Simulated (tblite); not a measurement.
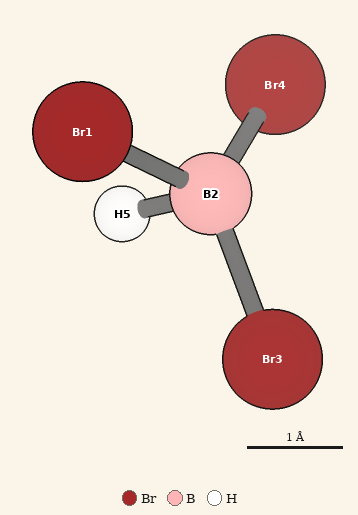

**Figure 1.** The starting structure (ball-and-stick view, seen at a tilt; atoms are numbered from 1 in the order of the input). Bond lengths as drawn: B–Br 1.87 to 1.93 Å and B–H 1.19 Å.

## Run report: BHBr$_{3}$ (charge −1), geometry relaxation

- system: BHBr$_{3}$, charge −1, SMILES Br[BH-](Br)Br
- method: GFN2-xTB geometry optimisation, gas phase (tblite 0.8.0)

The input:
```
{"job": {"kind": "relax", "xc": "GFN2-xTB", "basis": "xTB"}, "charge": -1, "multiplicity": 1}
Br     1.886600    -0.357000    -0.295200
B     -0.005600     0.011300    -0.252100
Br    -0.638400     1.698400    -0.746000
Br    -1.200500    -1.333100     0.330900
H      0.002500    -0.516100    -1.321600
```

The first line tells a small driver script what to run in tblite; the rest is the geometry in Å.

Machine: 1 CPU thread, shared host.

Launch command:
```bash
OMP_NUM_THREADS=1 python <driver script> task.json out
```

What the program printed:
```
step      E/eV     max force
  0    -389.21568    4.192
  1    -390.01420    2.943
  2    -391.00408    1.911
  3    -391.14309    1.086
  4    -391.23772    1.021
  5    -391.33070    1.019
  6    -391.44982    0.760
  7    -391.50976    0.659
  8    -391.52457    0.295
  9    -391.52755    0.122
 10    -391.52798    0.092
 11    -391.52854    0.073
 12    -391.52889    0.074
 13    -391.52908    0.036
 14    -391.52913    0.021
 15    -391.52917    0.024
 16    -391.52922    0.026
 17    -391.52925    0.023
 18    -391.52927    0.015
 19    -391.52928    0.011
 20    -391.52928    0.009
```

Trajectory as extended XYZ (Å, eV, eV/Å), 21 frames, from step=0 to step=20:
```
5
Properties=species:S:1:pos:R:3:forces:R:3 step=0 energy=-389.21568
Br    1.8866   -0.3570   -0.2952    3.5220   0.3350   2.2480
B    -0.0056    0.0113   -0.2521    0.4970  -1.8830  -3.1000
Br   -0.6384    1.6984   -0.7460   -0.8340   2.8950   0.5370
Br   -1.2005   -1.3331    0.3309   -2.1140  -1.5900   3.1130
H     0.0025   -0.5161   -1.3216   -1.0710   0.2420  -2.7990
5
Properties=species:S:1:pos:R:3:forces:R:3 step=1 energy=-390.01420
Br    1.9369   -0.3522   -0.2631    2.1390   0.3700   1.8310
B     0.0015   -0.0156   -0.2964    0.1820  -1.3810  -2.5920
Br   -0.6503    1.7398   -0.7383   -0.4010   1.6890   0.7330
Br   -1.2307   -1.3558    0.3754   -1.1670  -0.7310   2.2990
H    -0.0128   -0.5126   -1.3615   -0.7520   0.0530  -2.2710
5
Properties=species:S:1:pos:R:3:forces:R:3 step=2 energy=-391.00408
Br    2.0466   -0.3339   -0.1711   -0.2500   0.3110   0.7940
B     0.0113   -0.0854   -0.4264   -0.0200  -0.1370  -0.2920
Br   -0.6713    1.8267   -0.7024    0.2110  -0.1610   0.6880
Br   -1.2910   -1.3942    0.4916    0.3090   0.4660   0.6430
H    -0.0510   -0.5095   -1.4757   -0.2500  -0.4790  -1.8330
5
Properties=species:S:1:pos:R:3:forces:R:3 step=3 energy=-391.14309
Br    2.0704   -0.3240   -0.1340   -0.7210   0.2620   0.4960
B     0.0138   -0.1054   -0.4636   -0.0650  -0.0790  -0.2820
Br   -0.6731    1.8464   -0.6816    0.3160  -0.5240   0.5920
Br   -1.3013   -1.3963    0.5324    0.5810   0.6490   0.2300
H    -0.0652   -0.5172   -1.5371   -0.1110  -0.3070  -1.0360
5
Properties=species:S:1:pos:R:3:forces:R:3 step=4 energy=-391.23772
Br    2.0755   -0.3114   -0.0962   -0.9690   0.2000   0.2520
B     0.0148   -0.1237   -0.5001   -0.1080  -0.0580  -0.3560
Br   -0.6688    1.8522   -0.6548    0.3590  -0.7190   0.4720
Br   -1.2986   -1.3861    0.5682    0.7150   0.7070  -0.0660
H    -0.0783   -0.5274   -1.6011    0.0040  -0.1300  -0.3020
5
Properties=species:S:1:pos:R:3:forces:R:3 step=5 energy=-391.33070
Br    2.0578   -0.2964   -0.0585   -1.0090   0.1260   0.0590
B     0.0135   -0.1399   -0.5374   -0.1320  -0.0340  -0.3770
Br   -0.6571    1.8410   -0.6216    0.3380  -0.7460   0.3270
Br   -1.2802   -1.3617    0.5970    0.7170   0.6480  -0.2560
H    -0.0894   -0.5395   -1.6634    0.0850   0.0060   0.2470
5
Properties=species:S:1:pos:R:3:forces:R:3 step=6 energy=-391.44982
Br    2.0030   -0.2745   -0.0128   -0.7510   0.0120  -0.1190
B     0.0083   -0.1566   -0.5844   -0.1210  -0.0250  -0.3390
Br   -0.6322    1.8030   -0.5720    0.2110  -0.5080   0.1040
Br   -1.2347   -1.3113    0.6217    0.5220   0.3960  -0.3400
H    -0.0998   -0.5571   -1.7363    0.1390   0.1260   0.6950
5
Properties=species:S:1:pos:R:3:forces:R:3 step=7 energy=-391.50976
Br    1.9480   -0.2637    0.0020   -0.2730  -0.0570  -0.1040
B     0.0024   -0.1592   -0.6029   -0.0680  -0.0900  -0.3380
Br   -0.6124    1.7643   -0.5456    0.0310  -0.0570  -0.0210
Br   -1.1938   -1.2721    0.6183    0.2000   0.0750  -0.1730
H    -0.0996   -0.5657   -1.7557    0.1110   0.1300   0.6360
5
Properties=species:S:1:pos:R:3:forces:R:3 step=8 energy=-391.52457
Br    1.9326   -0.2661   -0.0072   -0.0560  -0.0520  -0.0140
B     0.0001   -0.1554   -0.5995   -0.0270  -0.0900  -0.2410
Br   -0.6096    1.7552   -0.5484   -0.0320   0.1320  -0.0120
Br   -1.1842   -1.2667    0.6055    0.0600  -0.0340  -0.0190
H    -0.0943   -0.5635   -1.7344    0.0550   0.0450   0.2860
5
Properties=species:S:1:pos:R:3:forces:R:3 step=9 energy=-391.52755
Br    1.9327   -0.2693   -0.0132   -0.0320  -0.0380   0.0190
B    -0.0004   -0.1545   -0.5985   -0.0080  -0.0210  -0.0560
Br   -0.6116    1.7585   -0.5532   -0.0260   0.1190   0.0040
Br   -1.1847   -1.2701    0.6003    0.0460  -0.0300   0.0160
H    -0.0914   -0.5610   -1.7192    0.0210  -0.0310   0.0160
5
Properties=species:S:1:pos:R:3:forces:R:3 step=10 energy=-391.52798
Br    1.9324   -0.2699   -0.0128   -0.0380  -0.0350   0.0130
B    -0.0005   -0.1552   -0.6002   -0.0060   0.0070   0.0030
Br   -0.6121    1.7608   -0.5531   -0.0190   0.0900   0.0000
Br   -1.1840   -1.2708    0.6007    0.0480  -0.0230   0.0080
H    -0.0910   -0.5613   -1.7185    0.0140  -0.0390  -0.0240
5
Properties=species:S:1:pos:R:3:forces:R:3 step=11 energy=-391.52854
Br    1.9302   -0.2714   -0.0113   -0.0360  -0.0290   0.0050
B    -0.0010   -0.1561   -0.6030   -0.0040   0.0390   0.0620
Br   -0.6129    1.7655   -0.5524   -0.0070   0.0370  -0.0110
Br   -1.1813   -1.2716    0.6019    0.0430  -0.0150  -0.0050
H    -0.0904   -0.5629   -1.7192    0.0040  -0.0330  -0.0500
5
Properties=species:S:1:pos:R:3:forces:R:3 step=12 energy=-391.52889
Br    1.9276   -0.2731   -0.0103   -0.0220  -0.0210   0.0040
B    -0.0014   -0.1559   -0.6037   -0.0040   0.0430   0.0600
Br   -0.6136    1.7695   -0.5521    0.0010   0.0010  -0.0170
Br   -1.1783   -1.2723    0.6022    0.0300  -0.0110  -0.0050
H    -0.0897   -0.5646   -1.7199   -0.0040  -0.0130  -0.0410
5
Properties=species:S:1:pos:R:3:forces:R:3 step=13 energy=-391.52908
Br    1.9253   -0.2747   -0.0100   -0.0050  -0.0130   0.0080
B    -0.0019   -0.1549   -0.6030   -0.0050   0.0280   0.0220
Br   -0.6141    1.7721   -0.5526    0.0040  -0.0160  -0.0180
Br   -1.1756   -1.2731    0.6020    0.0150  -0.0100   0.0020
H    -0.0891   -0.5659   -1.7203   -0.0100   0.0100  -0.0140
5
Properties=species:S:1:pos:R:3:forces:R:3 step=14 energy=-391.52913
Br    1.9247   -0.2754   -0.0101    0.0020  -0.0090   0.0110
B    -0.0021   -0.1540   -0.6022   -0.0050   0.0140  -0.0030
Br   -0.6141    1.7724   -0.5532    0.0040  -0.0140  -0.0150
Br   -1.1748   -1.2735    0.6017    0.0090  -0.0100   0.0070
H    -0.0891   -0.5659   -1.7202   -0.0100   0.0180   0.0000
5
Properties=species:S:1:pos:R:3:forces:R:3 step=15 energy=-391.52917
Br    1.9244   -0.2760   -0.0099    0.0040  -0.0070   0.0120
B    -0.0023   -0.1532   -0.6017   -0.0030   0.0010  -0.0170
Br   -0.6141    1.7722   -0.5539    0.0020  -0.0070  -0.0120
Br   -1.1742   -1.2740    0.6017    0.0060  -0.0080   0.0090
H    -0.0893   -0.5655   -1.7202   -0.0090   0.0210   0.0080
5
Properties=species:S:1:pos:R:3:forces:R:3 step=16 energy=-391.52922
Br    1.9242   -0.2768   -0.0093    0.0040  -0.0030   0.0100
B    -0.0026   -0.1522   -0.6015    0.0000  -0.0120  -0.0230
Br   -0.6140    1.7719   -0.5549   -0.0010   0.0010  -0.0070
Br   -1.1733   -1.2747    0.6020    0.0030  -0.0050   0.0080
H    -0.0897   -0.5647   -1.7202   -0.0070   0.0190   0.0110
5
Properties=species:S:1:pos:R:3:forces:R:3 step=17 energy=-391.52925
Br    1.9241   -0.2777   -0.0083    0.0010   0.0000   0.0050
B    -0.0029   -0.1516   -0.6019    0.0040  -0.0180  -0.0140
Br   -0.6139    1.7718   -0.5559   -0.0020   0.0060  -0.0030
Br   -1.1723   -1.2755    0.6026    0.0010  -0.0010   0.0040
H    -0.0904   -0.5636   -1.7204   -0.0040   0.0130   0.0080
5
Properties=species:S:1:pos:R:3:forces:R:3 step=18 energy=-391.52927
Br    1.9240   -0.2781   -0.0076   -0.0020   0.0010   0.0010
B    -0.0030   -0.1516   -0.6024    0.0050  -0.0140   0.0000
Br   -0.6139    1.7719   -0.5564   -0.0020   0.0050  -0.0020
Br   -1.1717   -1.2758    0.6030    0.0010   0.0020   0.0000
H    -0.0908   -0.5629   -1.7206   -0.0030   0.0070   0.0010
5
Properties=species:S:1:pos:R:3:forces:R:3 step=19 energy=-391.52928
Br    1.9240   -0.2781   -0.0073   -0.0030   0.0010  -0.0010
B    -0.0029   -0.1519   -0.6026    0.0040  -0.0080   0.0070
Br   -0.6140    1.7721   -0.5565   -0.0010   0.0020  -0.0020
Br   -1.1715   -1.2759    0.6032    0.0010   0.0020  -0.0020
H    -0.0910   -0.5626   -1.7207   -0.0020   0.0030  -0.0020
5
Properties=species:S:1:pos:R:3:forces:R:3 step=20 energy=-391.52928
Br    1.9239   -0.2782   -0.0072   -0.0020   0.0000  -0.0010
B    -0.0028   -0.1523   -0.6026    0.0020  -0.0030   0.0080
Br   -0.6140    1.7722   -0.5566    0.0000   0.0000  -0.0020
Br   -1.1714   -1.2759    0.6033    0.0010   0.0010  -0.0020
H    -0.0911   -0.5623   -1.7208   -0.0010   0.0010  -0.0030
```

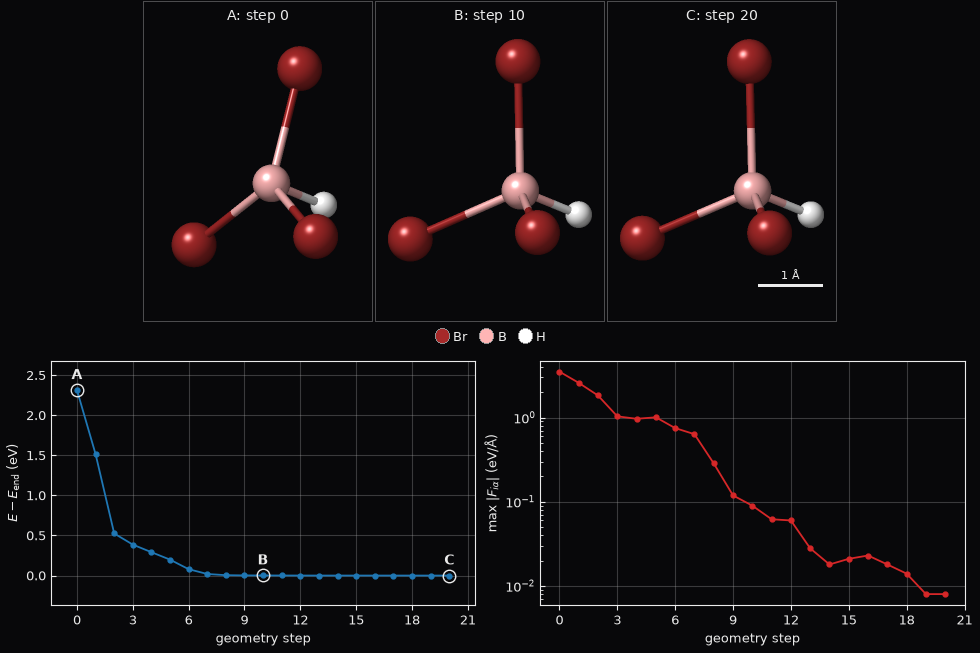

**Figure 2.** Frames of the relaxation (ball-and-stick view, seen at a tilt) above the curves, on which the letters mark them (steps are counted from 0).

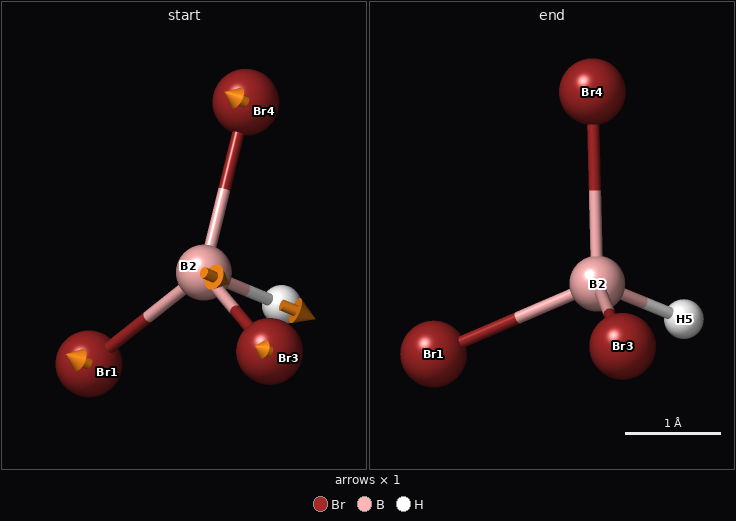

**Figure 3.** Before (left) and after (right) the relaxation, at one scale (ball-and-stick view, seen at a tilt). The orange arrows give the displacements, at true length. After 20 geometry steps the energy has fallen by 2.314 eV. The largest force component goes from 3.5 to 0.008 eV/Å. The atom that moves furthest after the best rigid fit is H5 (0.41 Å). Largest moves by element: H 0.41 Å, B 0.39 Å, Br 0.30 Å. Among the contacts that change: B2–Br3 1.868 → 2.020 Å, B2–Br4 1.891 → 2.020 Å, Br1–B2 1.928 → 2.021 Å. Among the angles that change: Br1–B2–H5 83.6° → 109.0°, Br4–B2–H5 88.1° → 109.0°, Br3–B2–Br4 120.6° → 110.0°. (Atoms are counted from 1 in the order of the input.)

Results in brief:

- outcome: converged
- total energy: −391.5293 eV
- peak memory: 0.29 GiB

The GFN2-xTB geometry optimisation behind this (5 atoms in its input) took 0.17 s of wall time on one thread of Arm Neoverse V1. The machine was shared with other jobs, which can slow a run.
